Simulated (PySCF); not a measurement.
Excited-state calculation, with input and output: C$_{5}$H$_{11}$NO

- system: C$_{5}$H$_{11}$NO (equatorial N-Methyl-Morpholine)
- method: TDDFT CAM-B3LYP/def2-SVPD, vertical, IEF-PCM chloroform (non-equilibrium linear response), core orbitals frozen in the response (PySCF 2.14.0)

The geometry comes from this level: PBE0-D3(BJ)/def2-SVP. It belongs to a series of runs on one base structure; here: solvent chloroform.

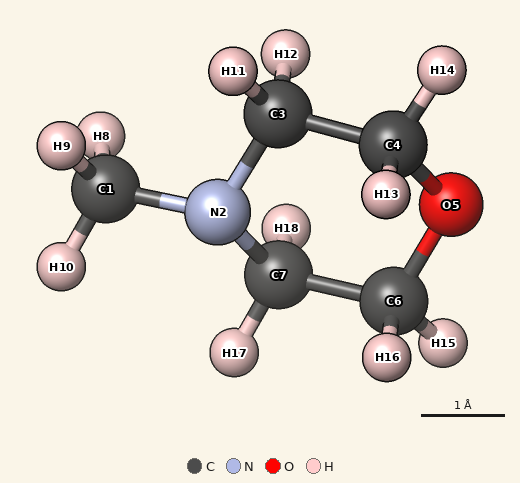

**Figure 1.** The structure (ball-and-stick view, seen at a tilt; atoms are numbered from 1 in the order of the input). Bond lengths as drawn: C–C 1.52 Å, C–H 1.10 to 1.12 Å, C–N 1.44 to 1.45 Å and C–O 1.40 Å.

Input
```
{"job": {"kind": "uv", "xc": "CAM-B3LYP", "basis": "def2-SVPD", "solvent": "chloroform", "nstates": 6, "ntriplets": 0}, "charge": 0, "multiplicity": 1}
C      1.733964     0.704441     1.011397
N      0.454005     0.200215     0.594750
C      0.549504    -1.052255    -0.121861
C     -0.837382    -1.560676    -0.470909
O     -1.558263    -0.613116    -1.212050
C     -1.675356     0.594250    -0.508180
C     -0.313428     1.166439    -0.159595
H      2.404823     0.958737     0.158796
H      2.251059    -0.043898     1.632235
H      1.603571     1.614033     1.618330
H      1.066651    -1.794660     0.508440
H      1.141831    -0.944455    -1.061329
H     -1.377430    -1.807144     0.466395
H     -0.771737    -2.472004    -1.083357
H     -2.234826     1.291711    -1.148848
H     -2.251963     0.439480     0.426919
H     -0.441111     2.081165     0.442786
H      0.207282     1.460093    -1.101714
```

The first line tells a small driver script what to run in PySCF; the rest is the geometry in Å.

Launch command:
```bash
OMP_NUM_THREADS=1 python <driver script> task.json out
```

Log
```
coarse grid: 14400 points
cycle   1  E = -326.6038636838  dE =  1.055e+00  |g| = 5.427e-01  |ddm| = 6.485e+00
cycle   2  E = -326.5866957481  dE =  1.717e-02  |g| = 6.609e-01  |ddm| = 1.625e+00
cycle   3  E = -326.6637138409  dE = -7.702e-02  |g| = 5.244e-02  |ddm| = 6.871e-01
cycle   4  E = -326.6642397393  dE = -5.259e-04  |g| = 1.524e-02  |ddm| = 9.499e-02
cycle   5  E = -326.6642883701  dE = -4.863e-05  |g| = 7.369e-03  |ddm| = 7.091e-02
cycle   6  E = -326.6643008713  dE = -1.250e-05  |g| = 1.302e-03  |ddm| = 1.322e-02
cycle   7  E = -326.6643012809  dE = -4.096e-07  |g| = 4.878e-04  |ddm| = 7.605e-03
final grid: 137336 points
cycle   8  E = -326.7302819027  dE = -4.127e-05  |g| = 3.814e-03  |ddm| = 9.822e-02
cycle   9  E = -326.7302822283  dE = -3.257e-07  |g| = 3.869e-03  |ddm| = 1.526e-02
cycle  10  E = -326.7302852982  dE = -3.070e-06  |g| = 5.038e-04  |ddm| = 4.785e-03
cycle  11  E = -326.7302853396  dE = -4.137e-08  |g| = 2.069e-04  |ddm| = 1.076e-03
cycle  12  E = -326.7302853488  dE = -9.276e-09  |g| = 1.942e-05  |ddm| = 5.785e-04
cycle  13  E = -326.7302853489  dE = -1.057e-10  |g| = 8.395e-06  |ddm| = 1.253e-04
```

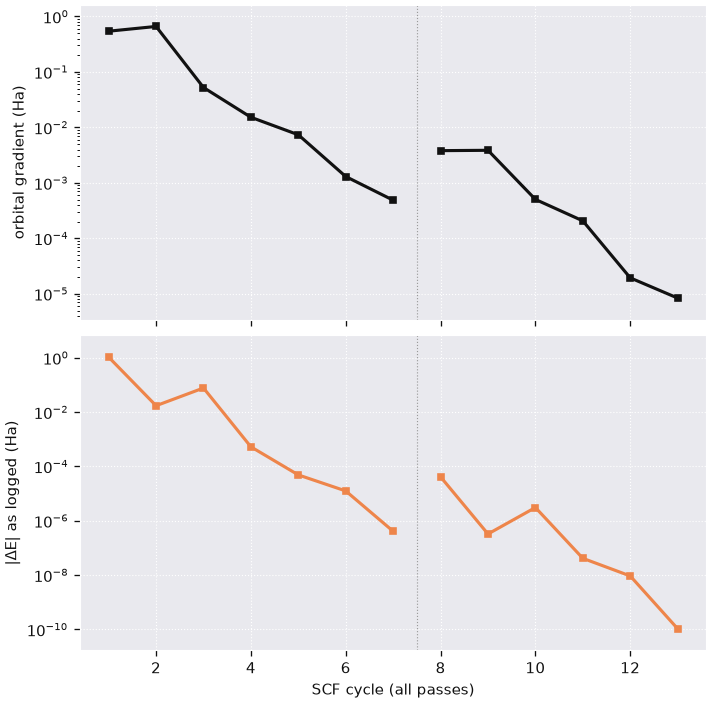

**Figure 2.** Convergence of the self-consistent field: orbital gradient and size of the energy change against the SCF cycle. The dotted line marks the change from a coarse to the final integration grid. The first 7 cycles use a coarse grid, the final grid takes over at cycle 8, and the field converges after 13 cycles in all.

```
converged SCF energy = -326.7302853489

Static polarisability (au): isotropic 89.693, principal 84.160 92.411 92.507

Singlet excitations
state   eV       nm        f      main configurations
  1   6.3408    195.5   0.02343   H->L 0.82, H->L+1 0.12
  2   6.9832    177.5   0.09043   H->L+1 0.77, H->L 0.09
  3   7.0455    176.0   0.01188   H->L+2 0.91
  4   7.2832    170.2   0.13313   H->L+3 0.88
  5   7.5070    165.2   0.01650   H-1->L 0.49, H-1->L+1 0.27, H->L+4 0.10
  6   7.8632    157.7   0.00978   H->L+4 0.56, H->L+6 0.27
```

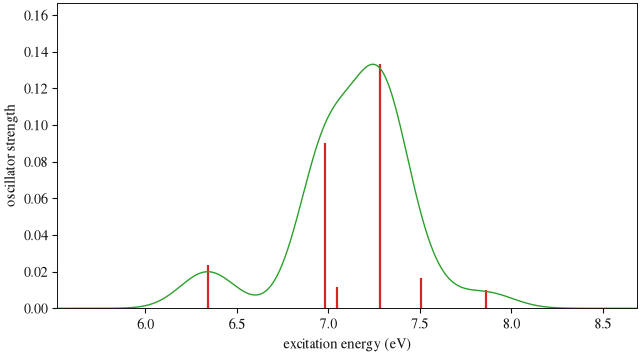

**Figure 3.** Computed excitations as sticks (degenerate states added up, dark ones marked on the axis), with a Gaussian envelope of 0.35 eV full width at half maximum, scaled to the tallest. Of the 6 states the lowest lies at 6.34 eV (f = 0.023); the strongest line is at 7.28 eV, or 170 nm (f = 0.133).

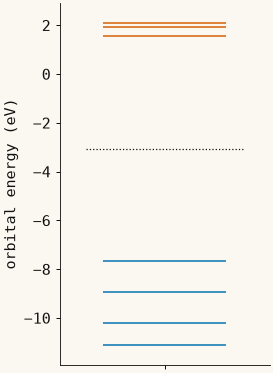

**Figure 4.** Orbital energies near the frontier; the dotted line parts filled from empty levels, and levels within 0.02 eV of each other stand side by side. Highest filled −7.67 eV, lowest empty 1.55 eV, 9.22 eV apart.

Results in brief

```tsv
quantity	value
outcome	converged
total energy	−326.730285 hartree
HOMO	−7.67 eV
LUMO	1.55 eV
dipole moment	1.69 D
mean polarisability	89.69 a.u.
lowest excitation	6.34 eV
hardware	1 CPU thread, shared host
wall time	36 s
peak memory	1.1 GiB
```

Hardware used: one thread of Intel Xeon at 2.6 GHz. The machine was shared with other jobs.
